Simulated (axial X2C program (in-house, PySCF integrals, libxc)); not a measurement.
**Run report: WCl, relativistic diatomic calculation**

- system: WCl, single determinant with Ω = 5/2.
- method: PBE0, two-component X2C with atomic mean-field Coulomb and Gaunt terms, W dyall-cv3z, Cl dyall-av3z (cores contracted) (axial X2C program (in-house, PySCF integrals, libxc))

### The input
```
{"zs": [74, 17], "q": 0, "bas": ["dyall-cv3z", "dyall-av3z"], "levels": ["PBE0", "HF", "M06"], "cc": true, "r0": 2.36, "thr": -1.0, "nmax": 90, "npts": 10, "nst": 2, "ntry": 6}
```

The line is the task of a batch: nuclear charges, charge, bases, the levels to run, a first guess of the distance and further settings. This report covers PBE0 with spin-orbit coupling. The log is that of the reference distance 2.271 Å, started from orbitals converged before.

Launched within a batch (the task file carries these settings):
```bash
python <driver script> task.json out
```

### Log
```
two-component X2C + atomic mean field  PBE0
basis functions 247  fitting functions 1200  grid points 5080
iter        total energy     max residual
   1     -16603.736087171     8.29e-05
   2     -16603.736087185     4.55e-05
   3     -16603.736087203     1.16e-05
   4     -16603.736087204     7.93e-06
converged
one-electron -23357.98149460  Coulomb 6832.03260374  exact exchange -87.78396545  xc functional -269.05358145  nuclear repulsion 293.13295083  atomic mean-field constant -14.08260026
```

### The points of the curve

| R (Å) | E (hartree) | dipole (D; origin at the first atom, positive when the second is positive) | highest filled (eV) | lowest empty (eV) |
| --- | --- | --- | --- | --- |
| 2.135 | −16603.729732 | −2.46 | −5.51 | −2.28 |
| 2.203 | −16603.734717 | −2.80 | −5.68 | −2.43 |
| 2.271 | −16603.736087 | −3.15 | −5.84 | −2.59 |
| 2.350 | −16603.734345 | −3.55 | −6.02 | −2.79 |
| 2.430 | −16603.730030 | −3.95 | −6.20 | −2.98 |

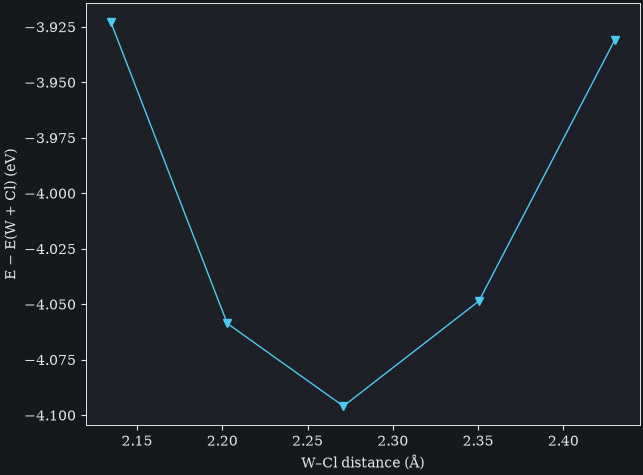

Fig. 1: Energy at 5 bond lengths, for one set of occupations held fixed; the line joins the points. A polynomial of degree 3 through 5 points gives rₑ = 2.268 Å, ωₑ = 383.1 cm⁻¹ and Bₑ = 0.1115 cm⁻¹. The minimum lies 4.10 eV below W + Cl, each computed as one determinant at the same level.

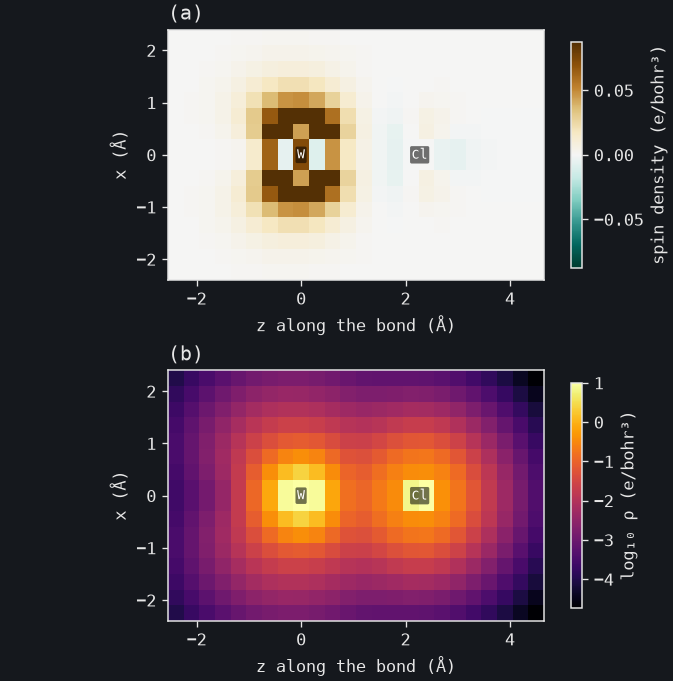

Fig. 2: (a) spin density; (b) electron density on a logarithmic scale, in a plane that holds the axis, at 2.27 Å, on points 0.3 Å apart (one half computed, the other mirrored); the structure near the nuclei is finer than these points.

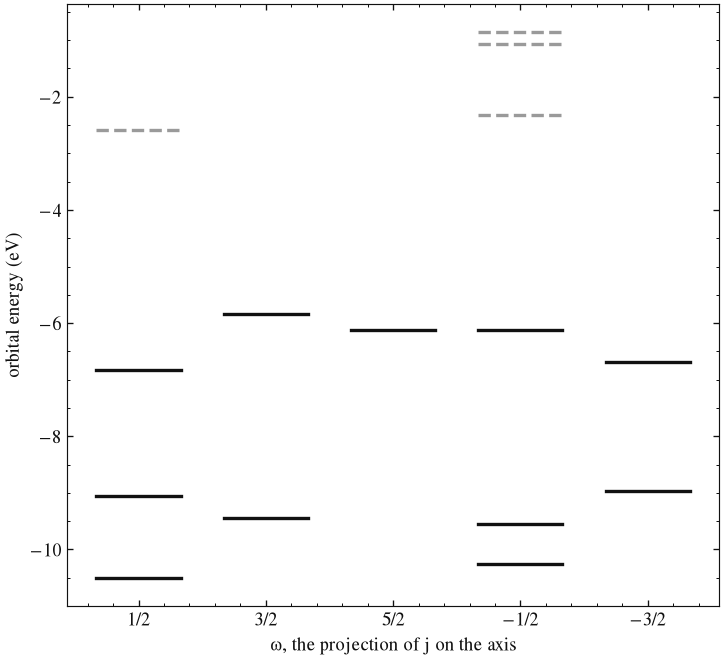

Fig. 3: Orbital energies near the frontier at 2.27 Å, filled (solid) and empty (dashed). The highest filled spinor (3/2; 73 % W d, 14 % Cl p) lies at −5.84 eV, the lowest empty one (1/2; 41 % W d, 37 % W p) at −2.59 eV.

### Results in brief

- outcome: converged
- bond length rₑ: 2.268 Å
- ωₑ: 383.1 cm⁻¹
- energy at the minimum: −16603.73609 hartree
- depth below the fragments: 4.10 eV
- hardware: 1 thread of Arm Neoverse V1, 24 GiB of memory available, shared host
- wall time: 17 s
- peak memory: 0.91 GiB

### Remarks

To bear in mind: 5 of the 10 points asked for were kept.
